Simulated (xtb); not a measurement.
Run report: SnHSF2, molecular dynamics

The run: molecular dynamics of SnHSF2, multiplicity 2, SMILES [F][Sn]([F])[SH]. Method and program: GFN2-xTB (xtb 6.7.1).

The starting geometry was optimised with GFN2-xTB.

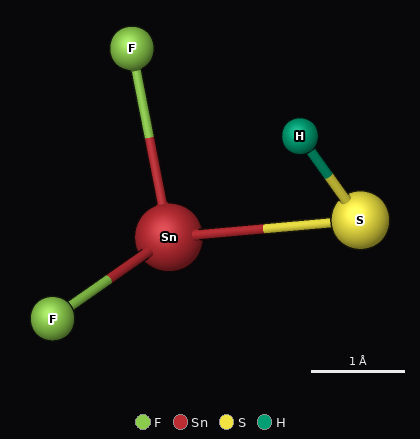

Figure 1. The structure as given in the input (ball-and-stick view, seen at an oblique angle). Sticks mark near contacts.

## Input file (coord)
```
$coord
     -1.200108369966     -1.928692277316      3.372745392710  f
     -0.057598852279      1.585574704867      1.887269480664  sn
      3.581068800688      0.759443134965      0.497640477659  f
     -2.023008508196      0.686461912032     -2.684412651815  s
     -0.300334172987     -1.102768577287     -3.073242699218  h
$end
```

## File input.inp
```
$md
   temp=300
   time=0.2
   step=0.1
   dump=20
   hmass=1
   shake=0
   nvt=false
$end
```

Launch command:
```bash
xtb --md --uhf 1 --input input.inp -- coord | tee xtb.out
```

## Output
```
* xtb version 6.7.1
   ID    Z sym.   atoms
    1    9 f      1, 3
    2   50 sn     2
    3   16 s      4
    4    1 h      5

           -------------------------------------------------
          |                Calculation Setup                |
           -------------------------------------------------

          program call               : xtb --md --uhf 1 --input input.inp -- coord
          coordinate file            : coord
          omp threads                :                     1

           -------------------------------------------------
          |                 G F N 2 - x T B                 |
           -------------------------------------------------

      * Hamiltonian:
        H0-scaling (s, p, d)           1.850000    2.230000    2.230000
        zeta-weighting                 0.500000
      * Dispersion:
        s8                             2.700000
        a1                             0.520000
        a2                             5.000000
        s9                             5.000000
      * Repulsion:
        kExp                           1.500000    1.000000
        rExp                           1.000000
      * Coulomb:
        alpha                          2.000000
        third order                    shell-resolved
        anisotropic                    true
        a3                             3.000000
        a5                             4.000000
        cn-shift                       1.200000
        cn-exp                         4.000000
        max-rad                        5.000000

          ...................................................
          :                      SETUP                      :
          :.................................................:
          :  # basis functions                  29          :
          :  # atomic orbitals                  27          :
          :  # shells                           11          :
          :  # electrons                        25          :
          :  max. iterations                   250          :
          :  Hamiltonian                  GFN2-xTB          :
          :  restarted?                      false          :
          :  GBSA solvation                  false          :
          :  PC potential                    false          :
          :  electronic temp.          300.0000000     K    :
          :  accuracy                    1.0000000          :
          :  -> integral cutoff          0.2500000E+02      :
          :  -> integral neglect         0.1000000E-07      :
          :  -> SCF convergence          0.1000000E-05 Eh   :
          :  -> wf. convergence          0.1000000E-03 e    :
          :  Broyden damping             0.4000000          :
          :  net charge                          0          :
          :  unpaired electrons                  1          :
          ...................................................

 iter      E             dE          RMSdq      gap      omega  full diag
   1    -13.5788262 -0.135788E+02  0.207E+01    2.18       0.0  T
   2    -13.3741817  0.204645E+00  0.293E+01    3.05       1.0  T
   3    -15.1803265 -0.180614E+01  0.166E+01    6.38       1.0  T
   4    -15.1930021 -0.126756E-01  0.159E+01    6.38       1.0  T
   5    -15.3424855 -0.149483E+00  0.942E+00    6.20       1.0  T
   6    -15.3950778 -0.525923E-01  0.726E+00    6.15       1.0  T
   7    -15.3621891  0.328887E-01  0.536E+00    5.75       1.0  T
   8    -15.4040677 -0.418786E-01  0.795E+00    5.29       1.0  T
   9    -15.3883407  0.157270E-01  0.578E+00    5.21       1.0  T
  10    -15.4239032 -0.355626E-01  0.391E+00    5.48       1.0  T
  11    -15.4321948 -0.829155E-02  0.148E+00    5.80       1.0  T
  12    -15.4312719  0.922919E-03  0.142E+00    5.95       1.0  T
  13    -15.4341317 -0.285984E-02  0.860E-01    5.90       1.0  T
  14    -15.4344626 -0.330896E-03  0.755E-01    5.88       1.0  T
  15    -15.4352971 -0.834478E-03  0.560E-01    5.88       1.0  T
  16    -15.4357870 -0.489962E-03  0.119E-01    5.85       1.0  T
  17    -15.4358004 -0.133600E-04  0.813E-02    5.84       1.0  T
  18    -15.4357845  0.158813E-04  0.191E-01    5.84       1.0  T
  19    -15.4358032 -0.186902E-04  0.190E-02    5.84       2.4  T
  20    -15.4358034 -0.151283E-06  0.173E-02    5.84       2.6  T
  21    -15.4358036 -0.247269E-06  0.581E-03    5.84       7.7  T
  22    -15.4358037 -0.700644E-07  0.331E-03    5.84      13.5  T
  23    -15.4358037 -0.601037E-08  0.179E-03    5.84      25.0  T
  24    -15.4358037 -0.143962E-08  0.208E-04    5.84     215.1  T
  25    -15.4358037  0.531468E-10  0.375E-04    5.84     119.3  T

   *** convergence criteria satisfied after 25 iterations ***

         #    Occupation            Energy/Eh            Energy/eV
      -------------------------------------------------------------
         1        2.0000           -0.8934249             -24.3113
       ...           ...                  ...                  ...
         7        2.0000           -0.4725723             -12.8593
         8        2.0000           -0.4711762             -12.8214
         9        2.0000           -0.4666678             -12.6987
        10        2.0000           -0.4600958             -12.5198
        11        2.0000           -0.4570604             -12.4372
        12        1.5889           -0.4377887             -11.9128
        13        1.4111           -0.4371060             -11.8943 (HOMO)
        14                         -0.2225507              -6.0559 (LUMO)
        15                         -0.2088191              -5.6823
        16                         -0.1960342              -5.3344
        17                         -0.1535940              -4.1795
        18                         -0.1389154              -3.7801
       ...                                ...                  ...
        27                          0.4991214              13.5818
      -------------------------------------------------------------
                  HL-Gap            0.2145553 Eh            5.8383 eV
             Fermi-level           -0.3836378 Eh          -10.4393 eV

 SCC (total)                   0 d,  0 h,  0 min,  0.010 sec
 SCC setup                      ...        0 min,  0.000 sec (  1.089%)
 Dispersion                     ...        0 min,  0.000 sec (  0.267%)
 classical contributions        ...        0 min,  0.000 sec (  0.157%)
 integral evaluation            ...        0 min,  0.001 sec ( 11.776%)
 iterations                     ...        0 min,  0.007 sec ( 67.358%)
 molecular gradient             ...        0 min,  0.002 sec ( 17.949%)
 printout                       ...        0 min,  0.000 sec (  1.262%)

         :::::::::::::::::::::::::::::::::::::::::::::::::::::
         ::                     SUMMARY                     ::
         :::::::::::::::::::::::::::::::::::::::::::::::::::::
         :: total energy             -15.425353197252 Eh    ::
         :: gradient norm              0.000185162905 Eh/a0 ::
         :: HOMO-LUMO gap              5.838346646861 eV    ::
         ::.................................................::
         :: SCC energy               -15.435802804665 Eh    ::
         :: -> isotropic ES            0.013895313207 Eh    ::
         :: -> anisotropic ES          0.003700728992 Eh    ::
         :: -> anisotropic XC         -0.000171651871 Eh    ::
         :: -> dispersion             -0.003056578486 Eh    ::
         :: repulsion energy           0.010449607414 Eh    ::
         :: add. restraining           0.000000000000 Eh    ::
         :: total charge              -0.000000000000 e     ::
         :::::::::::::::::::::::::::::::::::::::::::::::::::::

           -------------------------------------------------
          |                Property Printout                |
           -------------------------------------------------

    * Orbital Energies and Occupations

         #    Occupation            Energy/Eh            Energy/eV
      -------------------------------------------------------------
         1        2.0000           -0.8934249             -24.3113
         2        2.0000           -0.7611858             -20.7129
         3        2.0000           -0.7558227             -20.5670
         4        2.0000           -0.7327207             -19.9383
         5        2.0000           -0.5276242             -14.3574
         6        2.0000           -0.4783453             -13.0164
         7        2.0000           -0.4725723             -12.8593
         8        2.0000           -0.4711762             -12.8214
         9        2.0000           -0.4666678             -12.6987
        10        2.0000           -0.4600958             -12.5198
        11        2.0000           -0.4570604             -12.4372
        12        1.5889           -0.4377887             -11.9128
        13        1.4111           -0.4371060             -11.8943 (HOMO)
        14                         -0.2225507              -6.0559 (LUMO)
        15                         -0.2088191              -5.6823
        16                         -0.1960342              -5.3344
        17                         -0.1535940              -4.1795
        18                         -0.1389154              -3.7801
        19                         -0.1300745              -3.5395
        20                         -0.1239159              -3.3719
        21                         -0.0448176              -1.2196
        22                         -0.0295560              -0.8043
        23                         -0.0250218              -0.6809
        24                          0.0031363               0.0853
       ...                                ...                  ...
        27                          0.4991214              13.5818
      -------------------------------------------------------------
                  HL-Gap            0.2145553 Eh            5.8383 eV
             Fermi-level           -0.3836378 Eh          -10.4393 eV

     #   Z          covCN         q      C6AA      α(0)
     1   9 f        0.686    -0.347    12.888     4.238
     2  50 sn       2.174     0.619   415.047    43.189
     3   9 f        0.687    -0.361    13.051     4.265
     4  16 s        1.724    -0.123   146.191    20.352
     5   1 h        0.923     0.212     1.039     1.594

 Mol. C6AA /au·bohr⁶  :       1599.231949
 Mol. C8AA /au·bohr⁸  :     117163.294922
 Mol. α(0) /au        :         73.638653

Wiberg/Mayer (AO) data.
largest (>0.10) Wiberg bond orders for each atom

 ---------------------------------------------------------------------------
     #   Z sym  total        # sym  WBO       # sym  WBO       # sym  WBO
 ---------------------------------------------------------------------------
     1   9 f    1.044 --     2 sn   0.943
     2  50 sn   2.404 --     3 f    0.945     1 f    0.943     4 s    0.482
     3   9 f    1.042 --     2 sn   0.945
     4  16 s    1.539 --     5 h    0.920     2 sn   0.482
     5   1 h    0.955 --     4 s    0.920
 ---------------------------------------------------------------------------

Topologies differ in total number of bonds
Writing topology from bond orders to xtbtopo.mol

molecular dipole:
                 x           y           z       tot (Debye)
 q only:       -0.725       1.058      -0.503
   full:       -0.793       1.744       0.026       4.869
molecular quadrupole (traceless):
                xx          xy          yy          xz          yz          zz
 q only:       -5.378      -2.398       3.421       0.330       7.381       1.958
  q+dip:       -7.606      -2.854       6.215      -1.856      11.391       1.390
   full:       -8.411      -3.511       6.095      -0.498      12.415       2.317

           -------------------------------------------------
          | TOTAL ENERGY              -15.425353197252 Eh   |
          | GRADIENT NORM               0.000185162905 Eh/α |
          | HOMO-LUMO GAP               5.838346646861 eV   |
           -------------------------------------------------
           -------------------------------------------------
          |               Molecular Dynamics                |
           -------------------------------------------------
 trajectories on xtb.trj or xtb.trj.<n>

 MD time /ps        :    0.20
 dt /fs             :    0.10
 SCC accuracy       :    2.00
 temperature /K     :  300.00
 max steps          :  2000
 block length (av.) :  5000
 dumpstep(trj) /fs  :   20.00   200
 dumpstep(coords)/fs: 1000.00 10000
 H atoms mass (amu) :     1
 # deg. of freedom  :    15
 SHAKE off
         time (ps)    <Epot>      Ekin   <T>   T     Etot       error
      0    0.00      0.00000   0.0228    0.    0.   -15.40255    0.0000
    200    0.02    -15.34230   0.0056  488.  238.   -15.40748    0.0001
    400    0.04    -15.37915   0.0074  429.  310.   -15.40720   -0.0002
    600    0.06    -15.39138   0.0088  406.  371.   -15.40723   -0.0001
    800    0.08    -15.39797   0.0125  414.  527.   -15.40737    0.0000
   1000    0.10    -15.40161   0.0116  405.  490.   -15.40740    0.0000
   1200    0.12    -15.40414   0.0074  404.  313.   -15.40754    0.0002
   1400    0.14    -15.40553   0.0052  385.  221.   -15.40764    0.0003
   1600    0.16    -15.40656   0.0040  371.  167.   -15.40744    0.0001
   1800    0.18    -15.40726   0.0036  355.  151.   -15.40736   -0.0000
 average properties
 Epot               :  -15.407997031144882
 Epot (accurate SCC):  -15.415681948802479
 Ekin               :   8.3153390908698634E-003
 Etot               :  -15.399681692054012
 T                  :   350.10385101710438
 normal exit of md()

------------------------------------------------------------------------
------------------------------------------------------------------------
 total:
 *  cpu-time:     0 d,  0 h,  0 min,  8.930 sec
 * ratio c/w:     0.999 speedup
 SCF:
 *  cpu-time:     0 d,  0 h,  0 min,  0.010 sec
 * ratio c/w:     1.000 speedup
 MD:
 *  cpu-time:     0 d,  0 h,  0 min,  8.905 sec
 * ratio c/w:     0.999 speedup
```

## Standard error
```
normal termination of xtb
```

## Trajectory as extended XYZ (Å, eV, eV/Å), 10 frames, from step=0 to step=9
```
5
Properties=species:S:1:pos:R:3 step=0 time_fs=0.0 energy=-419.74524
F    -0.6351   -1.0206    1.7848
Sn   -0.0305    0.8390    0.9987
F     1.8950    0.4019    0.2633
S    -1.0705    0.3633   -1.4205
H    -0.1589   -0.5836   -1.6263
5
Properties=species:S:1:pos:R:3 step=1 time_fs=20.0 energy=-419.41257
F    -0.6758   -0.9597    1.6780
Sn   -0.0548    0.8326    0.9965
F     1.9760    0.4034    0.1502
S    -1.0056    0.3535   -1.3048
H    -0.1208   -0.7367   -0.9237
5
Properties=species:S:1:pos:R:3 step=2 time_fs=40.0 energy=-419.45157
F    -0.7505   -1.0146    1.6203
Sn   -0.0504    0.8502    1.0010
F     1.9597    0.4259    0.0911
S    -0.9504    0.3125   -1.2371
H    -0.6886   -0.8876   -1.4109
5
Properties=species:S:1:pos:R:3 step=3 time_fs=60.0 energy=-419.49207
F    -0.8305   -1.1043    1.5896
Sn   -0.0167    0.8727    1.0217
F     1.8556    0.4698    0.0922
S    -0.9543    0.2645   -1.2932
H    -1.0645   -1.1471   -1.5033
5
Properties=species:S:1:pos:R:3 step=4 time_fs=80.0 energy=-419.59647
F    -0.8700   -1.1120    1.5497
Sn    0.0179    0.8797    1.0549
F     1.7640    0.5167    0.1188
S    -1.0040    0.2111   -1.4270
H    -1.0899   -1.0098   -0.9073
5
Properties=species:S:1:pos:R:3 step=5 time_fs=100.0 energy=-419.57343
F    -0.8557   -1.0235    1.4989
Sn    0.0258    0.8754    1.0963
F     1.8064    0.5328    0.1089
S    -1.0666    0.1610   -1.5497
H    -1.0963   -0.8861   -0.7278
5
Properties=species:S:1:pos:R:3 step=6 time_fs=120.0 energy=-419.46266
F    -0.8245   -0.9361    1.4633
Sn    0.0215    0.8757    1.1355
F     1.9126    0.5227    0.0851
S    -1.1272    0.1254   -1.6423
H    -1.2495   -1.2477   -1.2879
5
Properties=species:S:1:pos:R:3 step=7 time_fs=140.0 energy=-419.40600
F    -0.8314   -0.9653    1.4579
Sn    0.0333    0.8902    1.1542
F     1.9387    0.5149    0.1153
S    -1.1835    0.0905   -1.7072
H    -1.2122   -1.1447   -1.8957
5
Properties=species:S:1:pos:R:3 step=8 time_fs=160.0 energy=-419.36607
F    -0.8493   -1.0425    1.4699
Sn    0.0607    0.9050    1.1529
F     1.8601    0.5208    0.2086
S    -1.2366    0.0823   -1.7586
H    -0.9305   -1.2914   -2.0970
5
Properties=species:S:1:pos:R:3 step=9 time_fs=180.0 energy=-419.35305
F    -0.8226   -1.0470    1.4730
Sn    0.0720    0.9065    1.1482
F     1.8196    0.5110    0.2860
S    -1.2807    0.0749   -1.7977
H    -0.6018   -0.9552   -1.8150
```

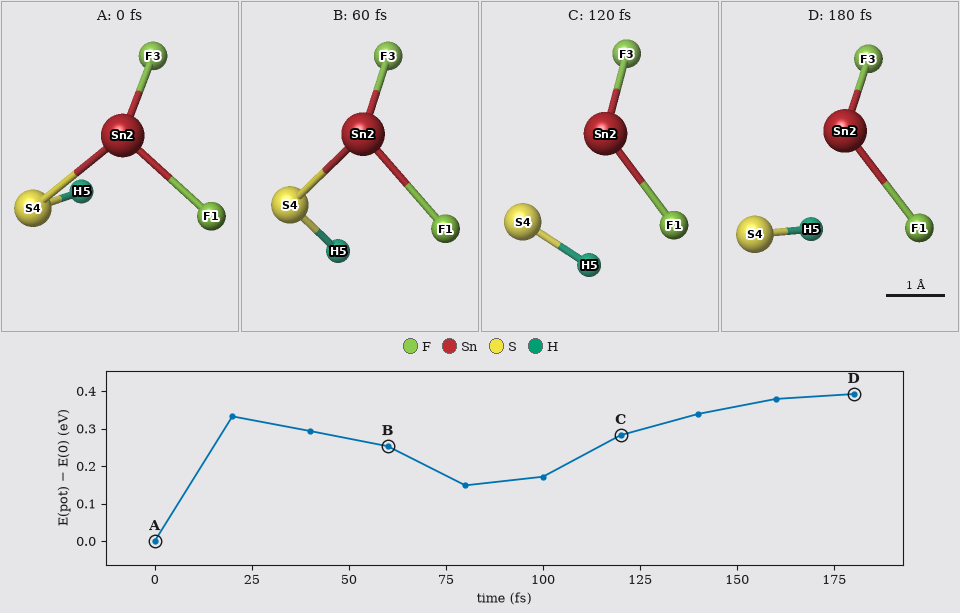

Figure 2. Frames of the molecular dynamics (ball-and-stick, seen at a tilt) above the curves, on which the letters mark them. The trajectory kept here has 10 frames over 180 fs. The potential energy ends 0.392 eV above its first value. After an unweighted best fit of the last frame on the first, the root-mean-square displacement is 0.32 Å.

## Results in brief

```tsv
quantity	value
outcome	finished
trajectory	10 frames kept, 180 fs
electrons treated	25
potential energy (first step)	−15.425353 hartree
dispersion energy (first step)	−0.003057 hartree
basis functions (first step)	29
hardware	1 thread of Intel Xeon @ 2.70GHz, 189 GiB of memory available, shared host
wall time	9 s
peak memory	0.071 GiB
```

## Remarks

Also noted for this run: no spin polarisation: high-spin states lie too high. So short a trajectory is not equilibrated.
